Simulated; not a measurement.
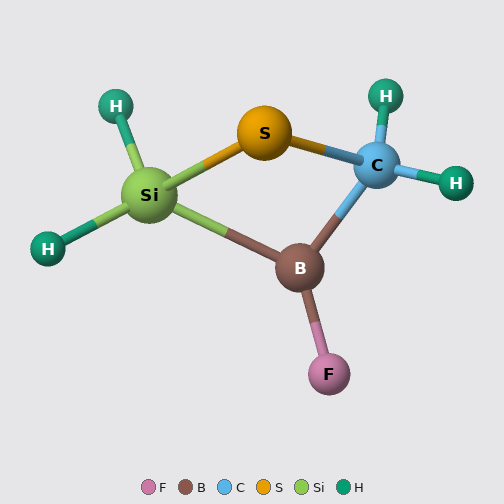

Starting geometry of the run.

Input:

```yaml
crystal:
  periodic: [false, false, false]
  atoms:
    - {symbol: F, position_ang: [1.557478, -1.359347, 0.855051]}
    - {symbol: B, position_ang: [0.616442, -0.724397, 0.170830]}
    - {symbol: C, position_ang: [0.909037, 0.360409, -0.916709]}
    - {symbol: S, position_ang: [0.040012, 1.487729, 0.279786]}
    - {symbol: Si, position_ang: [-1.239925, -0.234828, 0.685819]}
    - {symbol: H, position_ang: [1.947952, 0.665220, -1.046420]}
    - {symbol: H, position_ang: [0.377609, 0.341174, -1.865056]}
    - {symbol: H, position_ang: [-2.380435, -0.333691, -0.263071]}
    - {symbol: H, position_ang: [-1.739471, -0.248569, 2.082770]}
basis:
  gaussian: {orbitals: "6-31G*"}
hamiltonian: {xc: {name: BLYP}, dispersion: d4}
md: {timestep: 2 fs, n_steps: 20, ensemble: nvt_langevin, temperature: 1500, initial_velocities: maxwell_boltzmann, friction: 0.01, seed: 744}
```

It was started with:

```sh
dft run in.yaml --threads 4 --pin off --events-out ev --progress --plain --max-ram 10444MiB
```

What the program printed (its end):

```
mean field -23206.20283847 eV, -852.8122245845 hartree, gradient 1.8e-5 eV, S^2 0.000000; 1 other end points of the search recorded, 0 dependent functions left out
the calculation of the forces begins
reference -23206.20315316 eV, -852.8122361492 hartree; 27, 27 occupied and 64, 64 virtual orbitals, 1024 factors
md step    20: t =    40.00 fs  T =   797.5 K  F+E_penalty+E_count = -23206.71721397 eV  E_kin = 0.927749 eV  (30 SCF iters, 9 dispersion substeps)
Total energy: -23206.71752866 eV, -852.8311391002 hartree
Atom 0 at     1.864436    -0.998531     0.974824 Å, force    -0.517278     0.462878    -0.089530 eV/Å
Atom 1 at     0.777489    -0.495537     0.339017 Å, force     1.747908     0.399906    -1.400783 eV/Å
Atom 2 at     0.810726     0.574314    -0.913534 Å, force    -0.790987    -2.402356     1.933918 eV/Å
Atom 3 at    -0.218322     1.624202     0.198253 Å, force    -0.466917    -0.657409     0.633276 eV/Å
Atom 4 at    -1.096741    -0.627100     0.732404 Å, force    -2.502023     1.525155     1.285920 eV/Å
Atom 5 at     1.742381     0.802587    -1.316261 Å, force     2.249831     1.420612    -0.057378 eV/Å
Atom 6 at     0.249240     0.297255    -1.753992 Å, force    -1.320330    -0.577451    -1.466089 eV/Å
Atom 7 at    -2.245104    -1.152759    -0.190355 Å, force     0.844660     0.366538     0.295674 eV/Å
Atom 8 at    -1.819282    -0.347240     2.144557 Å, force     0.755136    -0.537872    -1.135007 eV/Å
Dipole moment:    -0.112740    -0.310645    -0.194605 e Å
```

Self-consistency was reached.

Time and hardware: the run behind this (9 atoms in its input) took 18 s of wall time on 4 threads of Arm Neoverse V2. The host was shared, and the program was a development build.
